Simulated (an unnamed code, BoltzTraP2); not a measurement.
## Strain and the band edges of CuAgI2 (invented, CuAu-ordered zincblende type)

Wanted: volume and shear deformation potentials of CuAgI2 (invented, CuAu-ordered zincblende type), with elastic constants from the same runs. The cell was relaxed beforehand at this level; its volume lies 5.8 % under that of the starting entry.

Program: the unnamed code. Level of theory: DFT PBE, scalar-relativistic, plane waves, PAW. Results are calculated unless marked as measured.

## (1) Starting point

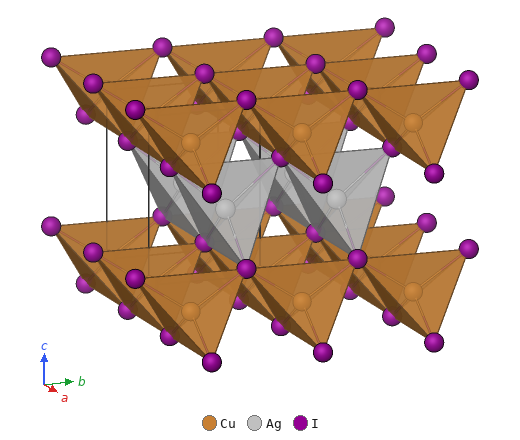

The starting structure, seen slightly off an axis (copper orange, silver light grey, iodine purple). 2×2×1 cells are drawn. Some periodic images of atoms are drawn too.

## (2) Tight relaxation

The runs that follow take small differences, which need a base closer to rest than an ordinary relaxation gives.

Contents of input.yaml:

```yaml
crystal:
  lattice:
    - [4.4395701397, 0.0, 0.0]
    - [0.0, 4.4395701397, 0.0]
    - [0.0, 0.0, 6.4926370573]
  atoms:
    - { symbol: Cu, position: [0.0, 0.0, 0.0] }
    - { symbol: Ag, position: [0.5, 0.5, 0.5] }
    - { symbol: I, position: [0.0, 0.5, 0.2230274596] }
    - { symbol: I, position: [0.5, 0.0, 0.7769725404] }
kpoints:
  mp_grid: { grid: [6, 6, 4] }
hamiltonian:
  xc: pbe
scf:
  occupations: { method: fixed }
output:
  forces: true
  stress: true
  eigenvalues: true
relax:
  adjacent_minimum: "off"
  f_tol: 0.001
  max_steps: 60
  cell: { stress_tol: 0.01 }
```

Launch:

```sh
$ dft run input.yaml --threads 2 --pin off --max-ram 5120MiB --backend cpu --events-out ev --progress --plain --runs-dir out
```

Numbers of over 12 decimals in the logs are rounded to 6 here.

Output:

```text
Engine: dft, aarch64-unknown-linux-gnu
Pseudopotentials: kind: paw
Pseudopotential: Cu, paw, valence charge 19, recommended cutoff 420 eV (normal), Cu.paw
Pseudopotential: Ag, paw, valence charge 19, recommended cutoff 420 eV (normal), Ag.paw
Pseudopotential: I, paw, valence charge 17, recommended cutoff 420 eV (normal), I.paw
Functional definition: PBE
  parameter kappa = 0.804
[...]
F+E_penalty+E_count = -29242.33478743 eV   max|allowed force component| = 8.314e-4 eV/Å   (the final SCF, on the basis selected at the relaxed cell)
  cell:  # Å, volume = 127.9685 Å³
    - [4.4395701397, 0.0, 0.0]
    - [0.0, 4.4395701397, 0.0]
    - [0.0, 0.0, 6.4926370573]
  atoms:
    - { symbol: Cu, position: [0.0, 0.0, 0.0] }
    - { symbol: Ag, position: [0.5, 0.5, 0.5] }
    - { symbol: I, position: [0.0, 0.5, 0.223027] }
    - { symbol: I, position: [0.5, 0.0, 0.7769725404] }
[key lines of the parts left out:]
SCF converged after 9 iterations
Free energy (F): -29242.334787 eV
Fermi energy:    7.128734 eV
P = ⅓ Tr σ = 0.0047 GPa (0.047 kbar)
```

It took 18 s on 2 threads of Arm Neoverse V2, shared host; peak memory 0.46 GiB; 36 s of CPU time.

Little changed from the start: no atom moved by 0.005 Å and no cell edge by 0.1 %.

Numbers from this step:

| Item | Value |
| --- | --- |
| free energy | -29242.3348 eV |
| pressure | 0.004712 GPa |
| energy per atom | -7310.5837 eV |
| volume per atom | 31.99 Å³ |
| VBM k | 0, 0, 0 |
| CBM k | 0, 0, 0 |
| gap on the ground-state mesh | 1.009 eV |
| direct gap on the ground-state mesh | 1.009 eV |

## (3) Effective masses

The curvature is taken from levels at small steps around each extremum, in 13 directions and at two step lengths.

input.yaml, the sections that differ from step 2:

```yaml
scf:
  occupations: { method: gaussian, width: 0.01 }
  n_extra_bands: 10
output:
  eigenvalues: true
  eigenstates:
    kpoints:
      - [0.0, 0.0, 0.0]
      - [0.005652636, 0.0, 0.0]
      - [0.0, 0.005652636, 0.0]
      - [0.0, 0.0, 0.008266682]
      - [0.003997017, 0.003997017, 0.0]
      - [0.003997017, -0.003997017, 0.0]
      - [0.003997017, 0.0, 0.005845427]
      - [0.003997017, 0.0, -0.005845427]
      [... 151 more points cut here ...]
checkpoint:
  read: start.run
  write: ck
  compress: false
  write_wavefunctions: false
  write_every: 100000
# crystal, kpoints, hamiltonian: as in step 2
# relax: removed
```

Output:

```text
Warning: checkpoint.read: basis.xc_grid differs: saved 2, current 1 (points along each axis for each point of the dense box; where the key is left out runs that use forces, runs that use the stress, dielectric runs by a finite field, finite-displacement phonons, runs of phonons.displacement_patterns under a GGA or a meta-GGA, phonons by method: dfpt, dielectric runs by the response, runs on support functions, runs on [...]
[...]
--- Band table (eV; the first three rows and the last of 30) ---
  k-point 0: bands = [... 32 lower, 5.7558, 7.0942, 7.1287, 7.1287, 8.1382, 10.3722, 10.4478, 12.4102, ... 6 higher]
  k-point 1: bands = [... 32 lower, 5.8120, 6.6162, 6.9209, 6.9209, 9.0251, 10.4545, 10.5263, 11.8566, ... 6 higher]
  k-point 2: bands = [... 32 lower, 5.9041, 6.3138, 6.6812, 6.6812, 10.1097, 10.2808, 10.9048, 10.9991, ... 6 higher]
  k-point 29: bands = [... 32 lower, 5.7642, 5.7642, 6.0355, 6.0905, 11.2059, 11.7099, 11.9282, 11.9282, ... 6 higher]
[key lines of the parts left out:]
SCF converged after 3 iterations
Free energy (F): -29242.334807 eV
Fermi energy:    7.633526 eV
```

The job ended after 38 s (2 threads; peak memory 0.68 GiB; 76 s of CPU time).

This step gave:

```yaml
gap: 1.010 eV
gap_on_the_ground_state_mesh: 1.010 eV
direct_gap_on_the_ground_state_mesh: 1.010 eV
least_direct_gap_at_the_extrema: 1.010 eV
```

Principal masses from central differences at 0.008 and 0.03 1/Å; none where several bands meet, where no mass tensor could be fitted or where the gap at the point is too small for a parabola. Band extrema:

```
      band  point  k1    k2    k3  valleys in the zone  degeneracy  E - E_VBM (eV)  direct gap there (eV)  m1 (m_e)  m2 (m_e)  m3 (m_e)  DOS mass of one valley (m_e)  conductivity mass (m_e)  non-parabolicity (1/eV)
conduction      Γ   0     0     0                    1           1            1.01                   1.01     0.155     0.155     0.157                         0.155                    0.155                        -
   valence      Γ   0     0     0                    1           2               0                   1.01         -         -         -                             -                        -                        -
   valence      R   0  -0.5  -0.5                    2           1         -0.4165                  2.658     0.643      1.35      2.48                          1.29                     1.11                        -
```

The refined gap is 1.010 eV, within a few meV of the value on the ground-state mesh. Spin–orbit coupling is left out, and with these heavy atoms it can move the edges and change the masses.

## (4) Strained cell: uniform, +0.5 %

Uniform scaling of the cell gives the volume potentials and the stiffness against it.

The cell differs from the one that the last finished run ended in (a 4.440 → 4.462 Å, b 4.440 → 4.462 Å, c 6.493 → 6.525 Å).

Contents of input.yaml:

```yaml
crystal:
  lattice:
    - [4.4617679904, 0.0, 0.0]
    - [0.0, 4.4617679904, 0.0]
    - [0.0, 0.0, 6.5251002426]
  atoms:
    - { symbol: Cu, position: [0.0, 0.0, 0.0] }
    - { symbol: Ag, position: [0.5, 0.5, 0.5] }
    - { symbol: I, position: [0.0, 0.5, 0.2230274596] }
    - { symbol: I, position: [0.5, 0.0, 0.7769725404] }
kpoints:
  mp_grid: { grid: [6, 6, 4] }
hamiltonian:
  xc: pbe
scf:
  occupations: { method: gaussian, width: 0.01 }
  n_extra_bands: 8
output:
  forces: true
  stress: true
  eigenvalues: true
  eigenstates: { kpoints: [[0.0, 0.0, 0.0], [0.0, 0.0, 0.0]] }
  write_potential: true
  volumetric_format: npy
relax:
  adjacent_minimum: "off"
  f_tol: 0.002
  max_steps: 30
```

Output:

```text
[...]
k-point 29: bands = [... 32 lower, 5.6140, 5.6140, 5.8777, 5.9289, 10.9460, 11.4652, 11.7286, 11.7286, ... 4 higher]
--- Relaxed structure (2 steps of the walk, 2 accepted, 0 SCFs on fresh bases) ---
  F+E_penalty+E_count = -29242.33203688 eV   max|allowed force component| = 1.820e-3 eV/Å
  atoms:
    - { symbol: Cu, position: [0, 0.0, 0.0] }
    - { symbol: Ag, position: [0.5, 0.5, 0.5] }
    - { symbol: I, position: [0, 0.5, 0.222871] }
    - { symbol: I, position: [0.5, 0.0, 0.777129] }
[key lines of the parts left out:]
SCF converged after 6 iterations
Free energy (F): -29242.332037 eV
Fermi energy:    7.418675 eV
P = ⅓ Tr σ = -0.4519 GPa (-4.519 kbar)
```

Run time: 15 s. Hardware: 2 threads; peak memory 0.46 GiB.

No atom moved by 0.005 Å in the relaxation.

From the run's Fermi level; bands 1 to 36 are filled. Levels at the listed points:

```
k1  k2  k3  band 34 (eV)  band 35 (eV)  band 36 (eV)  band 37 (eV)  band 38 (eV)  band 39 (eV)
 0   0   0        -0.526       -0.4936       -0.4936        0.4935         2.775          2.82
 0   0   0        -0.526       -0.4936       -0.4936        0.4935         2.775          2.82
```

The pressure is -0.45 GPa.

## (5) Strained cell: uniform, -0.5 %

The same strain reversed: the difference of the two runs gives the linear term.

The cell differs from the one that the last finished run ended in (a 4.462 → 4.417 Å, b 4.462 → 4.417 Å, c 6.525 → 6.460 Å).

Changes to input.yaml since step 4:

```diff
@@ -2,5 +2,5 @@
   lattice:
-    - [4.4617679904, 0.0, 0.0]
-    - [0.0, 4.4617679904, 0.0]
-    - [0.0, 0.0, 6.5251002426]
+    - [4.417372289, 0.0, 0.0]
+    - [0.0, 4.417372289, 0.0]
+    - [0.0, 0.0, 6.460173872]
   atoms:
```

Output:

```text
[...]
Crystal: 4 atoms, lattice volume = 126.059 Å³
Basis set: ecut = 420 eV, 2469 PW (Γ), exchange–correlation on 60×60×90 points (8 copies of the dense FFT grid, shifted against one another)
Bands: 44, of which v1, the nominal top of the filled ones, is band 36 counted from 1 (35 counted from 0)
Symmetry: 8 space group operations
[...]
k-point 29: bands = [... 32 lower, 5.9170, 5.9170, 6.1961, 6.2550, 11.4706, 11.9593, 12.1322, 12.1322, ... 4 higher]
--- Relaxed structure (3 steps of the walk, 3 accepted, 0 SCFs on fresh bases) ---
  F+E_penalty+E_count = -29242.33179811 eV   max|allowed force component| = 6.740e-6 eV/Å
  atoms:
    - { symbol: Cu, position: [0, 0.0, 0.0] }
    - { symbol: Ag, position: [0.5, 0.5, 0.5] }
    - { symbol: I, position: [0, 0.5, 0.223171] }
    - { symbol: I, position: [0.5, 0.0, 0.776829] }
[key lines of the parts left out:]
SCF converged after 5 iterations
Free energy (F): -29242.331798 eV
Fermi energy:    7.853396 eV
P = ⅓ Tr σ = 0.5018 GPa (5.018 kbar)
```

Wall time 21 s (2 threads); peak memory 0.46 GiB; 41 s of CPU time.

Hardly anything moved in the relaxation; the energy changed by under 0.2 meV an atom.

From the run's Fermi level; bands 1 to 36 are filled. Levels at the listed points:

```
k1  k2  k3  band 34 (eV)  band 35 (eV)  band 36 (eV)  band 37 (eV)  band 38 (eV)  band 39 (eV)
 0   0   0       -0.5532       -0.5162       -0.5162        0.5161         2.702         2.806
 0   0   0       -0.5532       -0.5162       -0.5162        0.5161         2.702         2.806
```

The pressure is 0.50 GPa.

## (6) Strained cell: along x, +0.5 %

A stretch along x gives the potentials and stresses for that axis.

The cell differs from the one that the last finished run ended in (a 4.417 → 4.462 Å, b 4.417 → 4.440 Å, c 6.460 → 6.493 Å).

Changes to input.yaml since step 5:

```diff
@@ -2,5 +2,5 @@
   lattice:
-    - [4.417372289, 0.0, 0.0]
-    - [0.0, 4.417372289, 0.0]
-    - [0.0, 0.0, 6.460173872]
+    - [4.4617679904, 0.0, 0.0]
+    - [0.0, 4.4395701397, 0.0]
+    - [0.0, 0.0, 6.4926370573]
   atoms:
```

Output:

```text
[...]
Crystal: 4 atoms, lattice volume = 128.608 Å³
Basis set: ecut = 420 eV, 2541 PW (Γ), exchange–correlation on 60×60×90 points (8 copies of the dense FFT grid, shifted against one another)
Bands: 44, of which v1, the nominal top of the filled ones, is band 36 counted from 1 (35 counted from 0)
Symmetry: 4 space group operations
[...]
--- Relaxed structure (4 steps of the walk, 4 accepted, 0 SCFs on fresh bases) ---
  F+E_penalty+E_count = -29242.33433829 eV   max|allowed force component| = 1.196e-3 eV/Å
  atoms:
    - { symbol: Cu, position: [0.0, 0.0, -0.000399055] }
    - { symbol: Ag, position: [0.500000, 0.500000, 0.499342] }
    - { symbol: I, position: [0.0, 0.500000, 0.223499] }
    - { symbol: I, position: [0.500000, 0.0, 0.777558] }
[key lines of the parts left out:]
SCF converged after 5 iterations
Free energy (F): -29242.334338 eV
Fermi energy:    7.562588 eV
P = ⅓ Tr σ = -0.1494 GPa (-1.494 kbar)
```

It took 46 s on 2 threads; peak memory 0.51 GiB.

No atom moved by 0.005 Å in the relaxation.

From the run's Fermi level; bands 1 to 36 are filled. Levels at the listed points:

```
k1  k2  k3  band 34 (eV)  band 35 (eV)  band 36 (eV)  band 37 (eV)  band 38 (eV)  band 39 (eV)
 0   0   0       -0.5337       -0.5067       -0.5004        0.5004         2.733         2.817
 0   0   0       -0.5337       -0.5067       -0.5004        0.5004         2.733         2.817
```

## (7) Strained cell: along x, -0.5 %

The opposite sign, so that central differences cancel the even orders.

The cell differs from the one that the last finished run ended in (a 4.462 → 4.417 Å).

Changes to input.yaml since step 6:

```diff
@@ -2,3 +2,3 @@
   lattice:
-    - [4.4617679904, 0.0, 0.0]
+    - [4.417372289, 0.0, 0.0]
     - [0.0, 4.4395701397, 0.0]
```

Output:

```text
[...]
Crystal: 4 atoms, lattice volume = 127.329 Å³
Basis set: ecut = 420 eV, 2513 PW (Γ), exchange–correlation on 60×60×90 points (8 copies of the dense FFT grid, shifted against one another)
Bands: 44, of which v1, the nominal top of the filled ones, is band 36 counted from 1 (35 counted from 0)
Symmetry: 4 space group operations
[...]
--- Relaxed structure (4 steps of the walk, 4 accepted, 0 SCFs on fresh bases) ---
  F+E_penalty+E_count = -29242.33427578 eV   max|allowed force component| = 6.873e-5 eV/Å
  atoms:
    - { symbol: Cu, position: [1.0480712034703254e-19, 0.0, 0.000428186] }
    - { symbol: Ag, position: [0.5, 0.5, 0.500658] }
    - { symbol: I, position: [-1.149865825776539e-19, 0.5, 0.222558] }
    - { symbol: I, position: [0.5, 0.0, 0.776356] }
[key lines of the parts left out:]
SCF converged after 5 iterations
Free energy (F): -29242.334276 eV
Fermi energy:    7.708132 eV
P = ⅓ Tr σ = 0.1632 GPa (1.632 kbar)
```

It took 43 s on 2 threads; peak memory 0.51 GiB; 85 s of CPU time.

No atom moved by 0.005 Å in the relaxation.

From the run's Fermi level; bands 1 to 36 are filled. Levels at the listed points:

```
k1  k2  k3  band 34 (eV)  band 35 (eV)  band 36 (eV)  band 37 (eV)  band 38 (eV)  band 39 (eV)
 0   0   0       -0.5483       -0.5122       -0.5059        0.5059          2.72          2.83
 0   0   0       -0.5483       -0.5122       -0.5059        0.5059          2.72          2.83
```

(Part 1 of 2 ends here.)

[Launcher and loader lines and one remark on files are left out of these logs.]

[Logs are printed without paths, hosts, clocks, repeated set-up lines and the standing remarks that a program may print on its own settings, such as how far it seeks lower states.]

[Hosts, paths, dates, database ids (printed as entryN), source tags and the programs' standing remarks are cut or masked in the printed files.]
